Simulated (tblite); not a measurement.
Run report: CH5OPSi, geometry relaxation

- system: CH5OPSi
- method: GFN2-xTB geometry optimisation, gas phase (tblite 0.8.0)

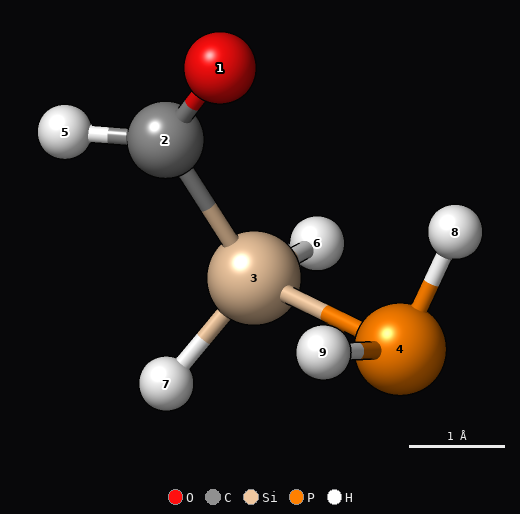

Fig. 1: The input geometry (ball-and-stick view, seen at a tilt; atoms are numbered from 1 in the order of the input).

Key numbers

```csv
quantity,value
outcome,converged
total energy,−352.3989 eV
hardware,"1 CPU thread, shared host"
wall time,0.7 s
peak memory,0.18 GiB
```

Input
```
{"job": {"xc": "GFN2-xTB", "basis": "xTB", "kind": "relax"}, "charge": 0, "multiplicity": 1}
O     -0.788600     1.839500    -0.269200
C     -1.274200     0.779800     0.089700
Si    -0.252700    -0.791200    -0.054800
P      1.914100    -0.391200     0.206600
H     -2.278500     0.671600     0.536400
H     -0.453600    -1.440900    -1.384500
H     -0.660000    -1.770500     0.978300
H      2.001500     0.696600    -0.678700
H      1.805500     0.412400     1.366700
```

The first line tells a small driver script what to run in tblite; the rest is the geometry in Å.

Command:
```bash
OMP_NUM_THREADS=1 python <driver script> task.json out
```

Output
```
step      E/eV     max force
  0    -352.24770    1.469
  1    -352.29045    1.476
  2    -352.32973    0.401
  3    -352.34219    0.324
  4    -352.35177    0.260
  5    -352.35545    0.166
  6    -352.35692    0.106
  7    -352.35785    0.105
  8    -352.35866    0.088
  9    -352.35920    0.075
 10    -352.35963    0.060
 11    -352.36004    0.070
 12    -352.36040    0.059
 13    -352.36063    0.039
 14    -352.36079    0.039
 15    -352.36095    0.051
 16    -352.36109    0.051
 17    -352.36119    0.026
 18    -352.36123    0.020
 19    -352.36126    0.023
 20    -352.36131    0.036
 21    -352.36141    0.045
 22    -352.36154    0.050
 23    -352.36166    0.037
 24    -352.36174    0.021
 25    -352.36179    0.028
 26    -352.36186    0.033
 27    -352.36198    0.049
 28    -352.36213    0.050
 29    -352.36228    0.045
 30    -352.36238    0.039
 31    -352.36247    0.026
 32    -352.36256    0.033
 33    -352.36264    0.025
 34    -352.36271    0.033
 35    -352.36279    0.038
 36    -352.36292    0.049
 37    -352.36318    0.077
 38    -352.36359    0.088
 39    -352.36404    0.077
 40    -352.36437    0.042
 41    -352.36457    0.046
 42    -352.36476    0.074
 43    -352.36501    0.081
 44    -352.36526    0.052
 45    -352.36539    0.026
 46    -352.36544    0.026
 47    -352.36549    0.033
 48    -352.36566    0.061
 49    -352.36602    0.092
 50    -352.36677    0.119
 51    -352.36777    0.132
 52    -352.36848    0.157
 53    -352.36806    0.162
 54    -352.36958    0.056
 55    -352.36988    0.052
 56    -352.37107    0.074
 57    -352.37227    0.081
 58    -352.37405    0.091
 59    -352.37516    0.081
 60    -352.36929    0.454
 61    -352.37620    0.024
 62    -352.37650    0.027
 63    -352.37673    0.128
 64    -352.37706    0.061
 65    -352.37724    0.056
 66    -352.37866    0.115
 67    -352.37966    0.098
 68    -352.38075    0.149
 69    -352.38066    0.228
 70    -352.38208    0.145
 71    -352.38285    0.081
 72    -352.38348    0.036
 73    -352.38367    0.161
 74    -352.38414    0.050
 75    -352.38439    0.048
 76    -352.38491    0.139
 77    -352.38523    0.071
 78    -352.38570    0.056
 79    -352.38564    0.232
 80    -352.38685    0.070
 81    -352.38737    0.046
 82    -352.38072    0.414
 83    -352.38774    0.035
 84    -352.38796    0.030
 85    -352.38816    0.113
 86    -352.38851    0.041
 87    -352.38866    0.043
 88    -352.38926    0.103
 89    -352.38967    0.046
 90    -352.39006    0.043
 91    -352.39028    0.043
 92    -352.39062    0.048
 93    -352.39099    0.041
 94    -352.39140    0.046
 95    -352.39173    0.055
 96    -352.39191    0.044
 97    -352.39205    0.036
 98    -352.39223    0.033
 99    -352.39246    0.040
100    -352.39270    0.059
101    -352.39292    0.064
102    -352.39311    0.043
103    -352.39326    0.039
104    -352.39337    0.022
105    -352.39347    0.022
106    -352.39360    0.031
107    -352.39379    0.039
108    -352.39401    0.043
109    -352.39427    0.035
110    -352.39447    0.019
111    -352.39461    0.022
112    -352.39473    0.036
113    -352.38119    0.597
114    -352.39481    0.030
115    -352.39487    0.027
116    -352.39522    0.080
117    -352.39540    0.053
118    -352.39167    0.460
119    -352.39564    0.080
120    -352.39583    0.032
121    -352.39615    0.035
122    -352.38056    0.884
123    -352.39629    0.027
124    -352.39641    0.024
125    -352.38416    0.979
126    -352.39662    0.025
127    -352.39680    0.014
128    -352.38193    1.283
129    -352.39699    0.031
130    -352.39716    0.033
131    -352.37805    1.152
132    -352.39717    0.016
133    -352.39737    0.040
134    -352.38114    1.223
135    -352.39754    0.024
136    -352.39767    0.025
137    -352.38420    1.094
138    -352.39785    0.016
139    -352.39799    0.016
140    -352.39180    0.795
141    -352.39820    0.011
142    -352.39835    0.016
143    -352.39759    0.349
144    -352.39859    0.024
145    -352.39869    0.041
146    -352.39876    0.099
147    -352.39879    0.062
148    -352.39883    0.037
149    -352.39887    0.005
150    -352.39888    0.004
151    -352.39888    0.002
```

Trajectory as extended XYZ (Å, eV, eV/Å), 12 frames, from step=0 to step=151
```
9
Properties=species:S:1:pos:R:3:forces:R:3 step=0 energy=-352.24770
O    -0.7886    1.8395   -0.2692   -0.9510  -0.7160   0.4660
C    -1.2742    0.7798    0.0897    0.5190   0.9780  -0.3520
Si   -0.2527   -0.7912   -0.0548    0.3600  -1.3950  -0.2850
P     1.9141   -0.3912    0.2066    0.3310   0.4350   0.1410
H    -2.2785    0.6716    0.5364   -0.0840   0.5550  -0.0760
H    -0.4536   -1.4409   -1.3845    0.0050   0.3260   0.3820
H    -0.6600   -1.7705    0.9783   -0.0340   0.2320  -0.1290
H     2.0015    0.6966   -0.6787   -0.1200  -0.2270   0.3450
H     1.8055    0.4124    1.3667   -0.0260  -0.1880  -0.4910
9
Properties=species:S:1:pos:R:3:forces:R:3 step=13 energy=-352.36063
O    -0.8308    1.8445   -0.2604    0.0020  -0.0170   0.0100
C    -1.2487    0.7713    0.0898    0.0010   0.0220  -0.0160
Si   -0.2058   -0.8486   -0.0495   -0.0160  -0.0040   0.0050
P     1.9660   -0.3988    0.2059    0.0280   0.0140   0.0000
H    -2.2715    0.7018    0.5181    0.0150  -0.0030  -0.0070
H    -0.4555   -1.4048   -1.3783   -0.0030   0.0010  -0.0300
H    -0.6841   -1.7593    0.9903   -0.0170  -0.0170   0.0310
H     1.9592    0.6926   -0.6442   -0.0180   0.0090  -0.0290
H     1.7848    0.4072    1.3189    0.0090  -0.0040   0.0360
9
Properties=species:S:1:pos:R:3:forces:R:3 step=27 energy=-352.36198
O    -0.8055    1.8354   -0.2563    0.0090   0.0240  -0.0090
C    -1.2399    0.7665    0.0856    0.0100   0.0140   0.0110
Si   -0.2081   -0.8587   -0.0419    0.0440  -0.0200   0.0060
P     1.9658   -0.3877    0.1963   -0.0300   0.0010  -0.0120
H    -2.2670    0.7075    0.5014   -0.0230  -0.0030  -0.0010
H    -0.4515   -1.4039   -1.3781   -0.0030  -0.0110   0.0050
H    -0.6967   -1.7645    0.9992    0.0010  -0.0050   0.0010
H     1.9143    0.7119   -0.6429    0.0050   0.0120  -0.0010
H     1.8023    0.3994    1.3273   -0.0110  -0.0120   0.0000
9
Properties=species:S:1:pos:R:3:forces:R:3 step=41 energy=-352.36457
O    -0.7233    1.8238   -0.2249   -0.0230   0.0210  -0.0010
C    -1.2113    0.7637    0.0703    0.0150   0.0100   0.0070
Si   -0.2015   -0.8803   -0.0403   -0.0460  -0.0040  -0.0010
P     1.9595   -0.3480    0.1353   -0.0070   0.0000  -0.0040
H    -2.2621    0.7328    0.4292    0.0240  -0.0210  -0.0240
H    -0.4870   -1.4690   -1.3489    0.0000   0.0000  -0.0110
H    -0.6774   -1.7553    1.0314    0.0060  -0.0080   0.0220
H     1.8203    0.8161   -0.6023    0.0060  -0.0020   0.0300
H     1.7963    0.3222    1.3406    0.0250   0.0040  -0.0160
9
Properties=species:S:1:pos:R:3:forces:R:3 step=54 energy=-352.36958
O    -0.7064    1.8543   -0.1655    0.0210  -0.0250   0.0000
C    -1.2046    0.7762    0.0261   -0.0210  -0.0500   0.0140
Si   -0.1955   -0.8730   -0.0312   -0.0300  -0.0080   0.0200
P     1.9637   -0.3178    0.0354    0.0010   0.0390  -0.0220
H    -2.2895    0.7104    0.2458   -0.0290   0.0170  -0.0070
H    -0.5678   -1.5412   -1.2803    0.0380   0.0260  -0.0130
H    -0.6238   -1.6963    1.1000   -0.0210   0.0190   0.0350
H     1.7204    0.9425   -0.4832    0.0490   0.0070   0.0080
H     1.9169    0.1510    1.3434   -0.0090  -0.0270  -0.0360
9
Properties=species:S:1:pos:R:3:forces:R:3 step=68 energy=-352.38075
O    -0.7479    1.8731   -0.0482   -0.0420  -0.0470  -0.0040
C    -1.2493    0.7789   -0.0431    0.0030   0.0370  -0.0050
Si   -0.2035   -0.8426    0.0173    0.0070  -0.0600  -0.0290
P     1.9351   -0.2347   -0.1484   -0.0090   0.1000  -0.0170
H    -2.3545    0.6854   -0.0914    0.0280   0.0160   0.0120
H    -0.6097   -1.6345   -1.1494    0.0030   0.0180   0.0480
H    -0.5676   -1.5431    1.2526   -0.0140   0.0280  -0.0270
H     1.6430    1.1223   -0.2193    0.0360  -0.1290   0.0650
H     2.1680   -0.1989    1.2204   -0.0130   0.0370  -0.0420
9
Properties=species:S:1:pos:R:3:forces:R:3 step=82 energy=-352.38072
O    -0.8719    1.8949    0.0513   -0.0510  -0.1280  -0.0530
C    -1.3000    0.7829   -0.1238   -0.0230   0.0600   0.0000
Si   -0.2069   -0.7958    0.0543    0.0140   0.0200   0.0120
P     1.8774   -0.0891   -0.3064    0.0570   0.1480   0.3820
H    -2.3735    0.6419   -0.3784    0.0740   0.0470   0.0140
H    -0.6047   -1.7590   -0.9757   -0.0190   0.0270   0.0180
H    -0.5647   -1.3194    1.3784    0.0450  -0.0200  -0.0150
H     1.6375    1.2006    0.1842    0.0650  -0.3100  -0.0560
H     2.4205   -0.5509    0.9066   -0.1620   0.1560  -0.3020
9
Properties=species:S:1:pos:R:3:forces:R:3 step=96 energy=-352.39191
O    -0.8565    1.8891   -0.0078    0.0070   0.0210  -0.0040
C    -1.2999    0.7784   -0.1380   -0.0030   0.0030  -0.0080
Si   -0.2096   -0.7977    0.0660    0.0160   0.0170   0.0080
P     1.8561   -0.0445   -0.3027   -0.0210   0.0170  -0.0040
H    -2.3720    0.6486   -0.3903   -0.0080  -0.0120   0.0120
H    -0.6363   -1.7533   -0.9581    0.0250  -0.0050   0.0050
H    -0.5217   -1.3320    1.3955   -0.0020  -0.0060  -0.0040
H     1.6167    1.1868    0.2835    0.0150  -0.0410   0.0010
H     2.4367   -0.5693    0.8425   -0.0300   0.0060  -0.0060
9
Properties=species:S:1:pos:R:3:forces:R:3 step=109 energy=-352.39427
O    -0.8923    1.8985   -0.0612   -0.0020   0.0010  -0.0090
C    -1.3257    0.7804   -0.1603    0.0020   0.0210  -0.0030
Si   -0.2119   -0.7708    0.0831   -0.0040  -0.0260   0.0010
P     1.8258    0.0261   -0.3243    0.0170   0.0160   0.0260
H    -2.3982    0.6323   -0.4006   -0.0060  -0.0080   0.0080
H    -0.5982   -1.7735   -0.9121   -0.0010   0.0070   0.0060
H    -0.5168   -1.2805    1.4251    0.0030  -0.0010  -0.0070
H     1.6562    1.1584    0.4525    0.0020  -0.0120  -0.0100
H     2.4747   -0.6649    0.6884   -0.0110   0.0010  -0.0110
9
Properties=species:S:1:pos:R:3:forces:R:3 step=123 energy=-352.39629
O    -0.8868    1.8880   -0.2257   -0.0190  -0.0160  -0.0110
C    -1.3445    0.7754   -0.1844    0.0090   0.0140   0.0020
Si   -0.2138   -0.7540    0.0994   -0.0010   0.0000  -0.0070
P     1.7800    0.1440   -0.3091    0.0010   0.0000   0.0050
H    -2.4354    0.6265   -0.3182    0.0050   0.0120   0.0100
H    -0.5611   -1.7787   -0.8870    0.0030  -0.0040  -0.0040
H    -0.5196   -1.2658    1.4404   -0.0020  -0.0060   0.0030
H     1.6878    1.0988    0.6878    0.0010  -0.0020  -0.0010
H     2.5070   -0.7281    0.4873    0.0040   0.0010   0.0030
9
Properties=species:S:1:pos:R:3:forces:R:3 step=137 energy=-352.38420
O    -0.8197    1.8319   -0.4672   -0.5440  -0.9160   0.2500
C    -1.3402    0.7660   -0.1945    0.1870   0.7070  -0.1810
Si   -0.2209   -0.7696    0.1044    0.0280   0.0450  -0.0150
P     1.7128    0.2739   -0.2608    0.0740  -0.0580   0.2730
H    -2.4544    0.6804   -0.1219    0.3630   0.1480  -0.0540
H    -0.5047   -1.7802   -0.9196   -0.0020   0.0280   0.0240
H    -0.5558   -1.3354    1.4191    0.0060   0.0190  -0.0300
H     1.6661    1.0416    0.9076    0.0180  -0.1450  -0.1920
H     2.5303   -0.7025    0.3234   -0.1300   0.1710  -0.0740
9
Properties=species:S:1:pos:R:3:forces:R:3 step=151 energy=-352.39888
O    -0.8395    1.8412   -0.4043    0.0000   0.0000  -0.0010
C    -1.3399    0.7674   -0.1902   -0.0010  -0.0010   0.0010
Si   -0.2181   -0.7663    0.1006    0.0000   0.0000   0.0000
P     1.7321    0.2347   -0.2721    0.0000   0.0000  -0.0020
H    -2.4437    0.6723   -0.1668    0.0000  -0.0010   0.0000
H    -0.5195   -1.7766   -0.9158    0.0000   0.0010   0.0000
H    -0.5451   -1.3208    1.4200    0.0000   0.0010   0.0000
H     1.6679    1.0579    0.8395    0.0000   0.0000   0.0010
H     2.5194   -0.7040    0.3795    0.0010  -0.0010   0.0010
```

Hardware: one thread of AMD EPYC 7B13. The machine was shared with other jobs.
